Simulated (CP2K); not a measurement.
# C3H8AsB (SMILES C/C=C\B[AsH2]) at PM6

What is the vertical singlet–triplet gap of C3H8AsB at PM6? 

The results are computed with CP2K 2026.2.

4 further runs of the same task are left out: 1 that didn't finish, 3 set aside as unsound or not needed.

**1. The system as given**

C3H8AsB: 13 atoms, total charge 0, spin state singlet. As SMILES, `C/C=C\B[AsH2]`. The shape comes from GFN2-xTB, which is rough for such elements, and wasn't checked as a minimum. This is one conformer, not always the lowest.

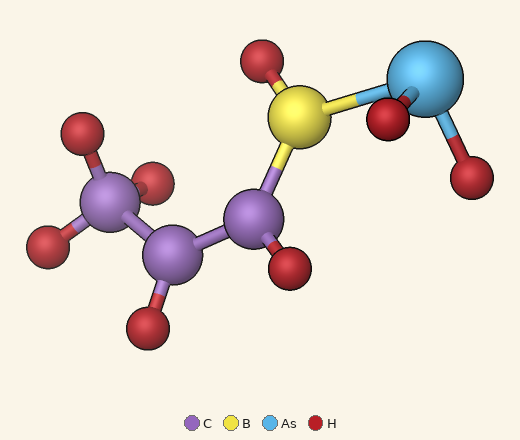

The structure, seen from a chosen angle (carbon purple, boron yellow, arsenic blue, hydrogen red).

**2. Energy and forces at PM6**

File qs.inp:

```
&global
   project_name qs
   run_type ENERGY_FORCE
   print_level MEDIUM
&end global
&force_eval
   method Quickstep
   &dft
      &qs
         method PM6
         eps_default 1.0E-10
         &se
            &coulomb
               cutoff [angstrom] 50
               rc_range [angstrom] 0
            &end coulomb
            &exchange
               cutoff [angstrom] 50
               rc_range [angstrom] 0
            &end exchange
         &end se
      &end qs
      &poisson
         periodic NONE
         poisson_solver ANALYTIC
      &end poisson
      ! SCF settings
      &scf
         scf_guess ATOMIC
         eps_scf 1.0E-06
         max_scf 100
         added_mos 8
         &diagonalization
            algorithm STANDARD
         &end diagonalization
         &mixing
            method DIRECT_P_MIXING
            alpha 0.4
         &end mixing
      &end scf
      ! extra output
      &print
         &moments
            periodic F
            reference COM
            max_moment 1
         &end moments
         &mo ON
            energies T
            occupation_numbers T
            ndigits 6
            &each
               qs_scf 0
            &end each
            add_last NUMERIC
         &end mo
         &hirshfeld OFF
         &end hirshfeld
      &end print
   &end dft
   ! structure
   &subsys
      ! box in angstrom
      &cell
         abc 13.2 11.2 12.8
         periodic NONE
      &end cell
      &coord
         C      4.571590     4.964830     7.571305
         C      5.965850     5.462890     7.772945
         C      6.859830     5.704920     6.802205
         B      6.647900     5.525390     5.288955
         As     8.166300     5.919590     3.991415
         H      4.051230     4.871260     8.520895
         H      4.010820     5.644490     6.931975
         H      4.580050     3.991930     7.082135
         H      6.243620     5.630640     8.808585
         H      7.830440     6.060890     7.144205
         H      5.609540     5.158470     4.880085
         H      9.189180     5.237440     4.866395
         H      8.514400     7.208070     4.695855
      &end coord
   &end subsys
   ! extra output
   &print
      &forces ON
      &end forces
   &end print
&end force_eval
```

Command:

```sh
$ OMP_NUM_THREADS=1 cp2k.psmp -i qs.inp -o qs.out
```

What it wrote:

```text
CP2K| version string:                                       CP2K version 2026.2
 CP2K| Input file name                                                    qs.inp

 GLOBAL| Basis set file name                                           BASIS_SET
 GLOBAL| Potential file name                                           POTENTIAL
 GLOBAL| Coordinate file name                                      __STD_INPUT__
 GLOBAL| Method name                                                        CP2K
 GLOBAL| Project name                                                         qs
 GLOBAL| Run type                                                   ENERGY_FORCE
 GLOBAL| FFT library                                                       FFTW3
 GLOBAL| Diagonalization library                                       ScaLAPACK
 GLOBAL| Global print level                                               MEDIUM
 GLOBAL| Total number of message passing processes                             1
 GLOBAL| Number of threads for this process                                    1
 GLOBAL| CPU model name                                                  UNKNOWN

 CELL| Volume [angstrom^3]:                                          1892.352000
 CELL| Vector a [angstrom]:      13.200     0.000     0.000   |a| =    13.200000
 CELL| Vector b [angstrom]:       0.000    11.200     0.000   |b| =    11.200000
 CELL| Vector c [angstrom]:       0.000     0.000    12.800   |c| =    12.800000
 CELL| Angle (b,c), alpha [degree]:                                    90.000000
 CELL| Angle (a,c), beta  [degree]:                                    90.000000
 CELL| Angle (a,b), gamma [degree]:                                    90.000000
 CELL| Numerically orthorhombic:                                             YES
 CELL| Periodicity                                                          NONE

 GENERATE|  Preliminary Number of Bonds generated:                             0
 GENERATE|  Achieved consistency in connectivity generation.

                                   2008 - 2015

 SEMIEMPIRICAL|                             Coulomb Integral cutoff/taper values
 SEMIEMPIRICAL| Cutoff [a.u.]                                             94.486
 SEMIEMPIRICAL| Taper  [a.u.]                                             94.486
 SEMIEMPIRICAL| Range  [a.u.]                                              0.000

 SEMIEMPIRICAL|                            Exchange Integral cutoff/taper values
 SEMIEMPIRICAL| Cutoff [a.u.]                                             94.486
 SEMIEMPIRICAL| Taper  [a.u.]                                             94.486
 SEMIEMPIRICAL| Range  [a.u.]                                              0.000

 ATOMIC KIND INFORMATION

  1. Atomic kind: C                                     Number of atoms:       3

     Orbital Basis Set                                             Carbon_STO-6G

       Number of orbital shell sets:                                           2
       Number of orbital shells:                                               2
       Number of primitive Cartesian functions:                               12
       Number of Cartesian basis functions:                                    4
       Number of spherical basis functions:                                    4
       Norm type:                                                              2

     AE Potential information for                                         Carbon
       Gaussian exponent of the core charge distribution:               3.373250
       Electronic configuration (s p d ...):                       2   2   0   0

  2. Atomic kind: B                                     Number of atoms:       1

     Orbital Basis Set                                              Boron_STO-6G

       Number of orbital shell sets:                                           2
       Number of orbital shells:                                               2
       Number of primitive Cartesian functions:                               12
       Number of Cartesian basis functions:                                    4
       Number of spherical basis functions:                                    4
       Norm type:                                                              2

     AE Potential information for                                          Boron
       Gaussian exponent of the core charge distribution:               2.974420
       Electronic configuration (s p d ...):                       2   1   0   0

  3. Atomic kind: As                                    Number of atoms:       1

     Orbital Basis Set                                            Arsenic_STO-6G

       Number of orbital shell sets:                                           3
       Number of orbital shells:                                               3
       Number of primitive Cartesian functions:                               18
       Number of Cartesian basis functions:                                   10
       Number of spherical basis functions:                                    9
       Norm type:                                                              2

     AE Potential information for                                        Arsenic
       Gaussian exponent of the core charge distribution:               1.388889
       Electronic configuration (s p d ...):                       2   3   0   0

  4. Atomic kind: H                                     Number of atoms:       8

     Orbital Basis Set                                           Hydrogen_STO-6G

       Number of orbital shell sets:                                           1
       Number of orbital shells:                                               1
       Number of primitive Cartesian functions:                                6
       Number of Cartesian basis functions:                                    1
       Number of spherical basis functions:                                    1
       Norm type:                                                              2

     AE Potential information for                                       Hydrogen
       Gaussian exponent of the core charge distribution:              12.500000
       Electronic configuration (s p d ...):                       1   0   0   0

 MOLECULE KIND INFORMATION

 All atoms are their own molecule, skipping detailed information

 TOTAL NUMBERS AND MAXIMUM NUMBERS

  Total number of            - Atomic kinds:                                   4
                             - Atoms:                                         13
                             - Shell sets:                                    19
                             - Shells:                                        19
                             - Primitive Cartesian functions:                114
                             - Cartesian basis functions:                     34
                             - Spherical basis functions:                     33

  Maximum angular momentum of the orbital basis functions:                     2

 MODULE QUICKSTEP: ATOMIC COORDINATES IN ANGSTROM

   Atom Kind Element         X             Y             Z       Z(eff)     Mass
      1    1 C     6      4.571590      4.964830      7.571305   4.0000  12.0107
      2    1 C     6      5.965850      5.462890      7.772945   4.0000  12.0107
      3    1 C     6      6.859830      5.704920      6.802205   4.0000  12.0107
      4    2 B     5      6.647900      5.525390      5.288955   3.0000  10.8110
      5    3 As   33      8.166300      5.919590      3.991415   5.0000  74.9216
      6    4 H     1      4.051230      4.871260      8.520895   1.0000   1.0079
[... 5 lines of this table left out ...]
     12    4 H     1      9.189180      5.237440      4.866395   1.0000   1.0079
     13    4 H     1      8.514400      7.208070      4.695855   1.0000   1.0079

 SCF PARAMETERS         Density guess:                                    ATOMIC
                        --------------------------------------------------------
                        max_scf:                                             100
                        max_scf_history:                                       0
                        max_diis:                                              4
                        --------------------------------------------------------
                        eps_scf:                                        1.00E-06
                        eps_scf_history:                                0.00E+00
                        eps_diis:                                       1.00E-01
                        eps_eigval:                                     1.00E-05
                        --------------------------------------------------------
                        level_shift [a.u.]:                             0.000000
                        added MOs                                         8    0
                        --------------------------------------------------------
                        Mixing method:                           DIRECT_P_MIXING
                        --------------------------------------------------------
                        No outer SCF

 PW_GRID| Information for grid number                                          1
 PW_GRID| Cutoff [a.u.]                                                      1.0
 PW_GRID| spherical cutoff:                                                   NO
 PW_GRID|   Bounds   1             -6       5                Points:          12
 PW_GRID|   Bounds   2             -4       4                Points:           9
 PW_GRID|   Bounds   3             -6       5                Points:          12
 PW_GRID| Volume element (a.u.^3)   9.854         Volume (a.u.^3)     12770.2244
 PW_GRID| Grid span                                                    FULLSPACE

 POISSON| Solver                                                        ANALYTIC
 POISSON| Periodicity                                                       NONE

 Extrapolation method: initial_guess

 Number of electrons:                                                         28
 Number of occupied orbitals:                                                 14
 Number of molecular orbitals:                                                22

 Number of orbital functions:                                                 33
 Number of independent orbital functions:                                     33

 SCF WAVEFUNCTION OPTIMIZATION

  Step     Update method      Time    Convergence         Total energy    Change
  ------------------------------------------------------------------------------
     1 P_Mix/Diag. 0.40E+00    0.0     0.83285379       -16.5419534262 -1.65E+01
     2 P_Mix/Diag. 0.40E+00    0.0     0.50368192       -19.0195343327 -2.48E+00
     3 P_Mix/Diag. 0.40E+00    0.0     0.30228515       -20.8693844429 -1.85E+00
     4 P_Mix/Diag. 0.40E+00    0.0     0.18110457       -22.1130939524 -1.24E+00
     5 P_Mix/Diag. 0.40E+00    0.0     0.10834340       -22.9085606040 -7.95E-01
     6 P_Mix/Diag. 0.40E+00    0.0     0.06518299       -23.4040584545 -4.95E-01
     7 DIIS/Diag.  0.40E-02    0.0     0.05392261       -23.7081639580 -3.04E-01
     8 DIIS/Diag.  0.72E-03    0.0     0.00142767       -24.1751847535 -4.67E-01
     9 DIIS/Diag.  0.96E-03    0.0     0.00899185       -24.1751829537  1.80E-06
    10 DIIS/Diag.  0.13E-02    0.0     0.00493939       -24.1751760521  6.90E-06
    11 DIIS/Diag.  0.89E-04    0.0     0.00030990       -24.1751941967 -1.81E-05
    12 DIIS/Diag.  0.41E-04    0.0     0.00016610       -24.1751943185 -1.22E-07
    13 DIIS/Diag.  0.17E-04    0.0     0.00007860       -24.1751943497 -3.12E-08
    14 DIIS/Diag.  0.71E-05    0.0     0.00003518       -24.1751943561 -6.40E-09
    15 DIIS/Diag.  0.22E-05    0.0     0.00000765       -24.1751943571 -1.02E-09
    16 DIIS/Diag.  0.75E-06    0.0     0.00000304       -24.1751943571 -7.32E-11
    17 DIIS/Diag.  0.34E-06    0.0     0.00000061       -24.1751943572 -1.10E-11

  *** SCF run converged in    17 steps ***

  Core-core repulsion energy [eV]:                           1806.12739590066758
  Core Hamiltonian energy [eV]:                             -1018.30584011372309
  Two-electron integral energy [eV]:                        -2891.32409849272017
  Electronic energy [eV]:                                   -2463.96788936008352

  Total energy [eV]:                                         -657.84049345941560

  Atomic reference energy [eV]:                               657.37174756675654
  Heat of formation [kcal/mol]:                               -10.80953793510980

 MO| EIGENVALUES AND OCCUPATION NUMBERS
 MO|
 MO|  Index      Eigenvalue [a.u.]        Eigenvalue [eV]             Occupation
 MO|      1              -1.027470             -27.958869               2.000000
 MO|      2              -0.894998             -24.354124               2.000000
 MO|      3              -0.725492             -19.741638               2.000000
 MO|      4              -0.634598             -17.268278               2.000000
 MO|      5              -0.605844             -16.485854               2.000000
 MO|      6              -0.561239             -15.272100               2.000000
[... 14 lines of this table left out ...]
 MO|     21               0.155971               4.244195               0.000000
 MO|     22               0.198513               5.401823               0.000000
 MO| Sum:                                                              28.000000
 MO| E(Fermi):           -0.325221 a.u.         -8.849704 eV
 MO| Band gap:            0.304442 a.u.          8.284284 eV

 POPULATION ANALYSIS

  # Atom   Element   Kind        Atomic population                    Net charge
       1      C         1                 4.502841                     -0.502841
       2      C         1                 3.963595                      0.036405
       3      C         1                 4.357313                     -0.357313
       4      B         2                 3.106790                     -0.106790
       5      As        3                 4.862133                      0.137867
       6      H         4                 0.844061                      0.155939
[... 5 lines of this table left out ...]
      12      H         4                 1.011666                     -0.011666
      13      H         4                 1.010416                     -0.010416
 # Total charge                          28.000000                     -0.000000

 SE_DIPOLE| Dipole type                                             non-periodic
 SE_DIPOLE| Moment [a.u.]           0.16105884       0.00402085      -0.71539361
 SE_DIPOLE| Moment [Debye]          0.40937069       0.01021997      -1.81834901
 SE_DIPOLE| Derivative [a.u.]       0.00000000       0.00000000       0.00000000

 ENERGY| Total FORCE_EVAL ( QS ) energy [hartree]            -24.175194357156798

 FORCES| Atomic forces [hartree/bohr]
 FORCES|   Atom     x               y               z               |f|
 FORCES|      1  1.09870382E-02  3.94983480E-03  2.72941278E-03   1.19902417E-02
 FORCES|      2 -3.44289418E-03 -1.97123233E-03 -1.11929087E-02   1.18752046E-02
 FORCES|      3 -2.08187256E-03 -5.04157255E-05  1.06289533E-02   1.08310380E-02
 FORCES|      4  9.54955406E-02  2.47532331E-02 -7.60093588E-02   1.24537317E-01
 FORCES|      5 -8.73894502E-02 -2.23241434E-02  7.78625050E-02   1.19154744E-01
 FORCES|      6 -4.97316037E-03 -1.38375380E-03  3.23341409E-03   6.09114647E-03
[... 6 lines of this table left out ...]
 FORCES|     13 -6.59789322E-04  9.70481434E-03 -3.21388393E-03   1.02444030E-02
 FORCES| Sum     3.46944695E-16  9.02056208E-16 -7.35522754E-16
 FORCES| Total atomic force                                       1.21452449E-15

 MEMORY| Estimated peak process memory [MiB]                                 138

 -------------------------------------------------------------------------------
 ----                             MULTIGRID INFO                            ----
 -------------------------------------------------------------------------------
 total grid count     :          2352              cutoff [a.u.]            1.00

 -------------------------------------------------------------------------------
 -                                                                             -
 -                                T I M I N G                                  -
 -                                                                             -
 -------------------------------------------------------------------------------
 SUBROUTINE                       CALLS  ASD         SELF TIME        TOTAL TIME
                                MAXIMUM       AVERAGE  MAXIMUM  AVERAGE  MAXIMUM
 CP2K                                 1  1.0    0.003    0.003    0.040    0.040
 qs_forces                            1  2.0    0.000    0.000    0.033    0.033
 qs_energies                          1  3.0    0.000    0.000    0.030    0.030
 scf_env_do_scf                       1  4.0    0.000    0.000    0.028    0.028
 scf_env_do_scf_inner_loop           17  5.0    0.001    0.001    0.028    0.028
 qs_scf_new_mos                      17  6.0    0.000    0.000    0.019    0.019
 calculate_dm_sparse                 17  7.0    0.000    0.000    0.011    0.011
 cp_dbcsr_plus_fm_fm_t               17  8.0    0.000    0.000    0.011    0.011
 dbcsr_multiply_generic              17  9.0    0.000    0.000    0.008    0.008
 rebuild_ks_matrix                   18  6.8    0.000    0.000    0.008    0.008
 build_se_fock_matrix                18  7.8    0.000    0.000    0.008    0.008
 qs_ks_update_qs_env                 17  6.0    0.000    0.000    0.007    0.007
 build_fock_matrix_coulomb           18  8.8    0.002    0.002    0.005    0.005
 make_m2s                            34 10.0    0.000    0.000    0.004    0.004
 eigensolver_simple                  17  7.0    0.001    0.001    0.004    0.004
 -------------------------------------------------------------------------------

 -------------------------------------------------------------------------------
```

Wall time 0.28 s (1 thread of Arm Neoverse V1, shared host).

(Continued in part 2 of 2.)
